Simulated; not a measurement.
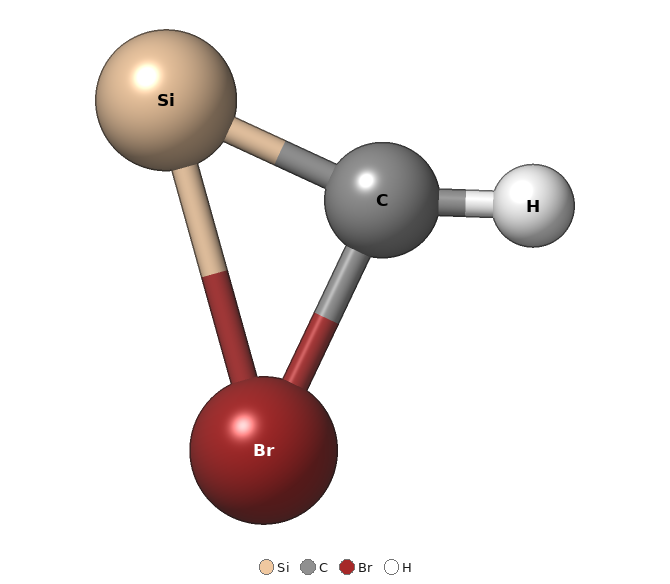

The geometry was computed by an optimisation with PBE0-D4/def2-TZVP. No frequency run is at hand to confirm it as a minimum. Method: RKS PBE0-D4/def2-TZVPP.

What does the calculation give?

The species is CHBrSi.
- HOMO energy (Kohn–Sham orbital): −6.27 eV
- LUMO energy (Kohn–Sham orbital): −2.05 eV
- HOMO–LUMO gap: 4.23 eV

Cost: a run of the PBE0-D4/def2-TZVPP calculation behind this (4 atoms in its input) took 3.6 s (wall time) on 2 threads of Intel Xeon Platinum 8259CL. The host was shared, and the program was a development build.
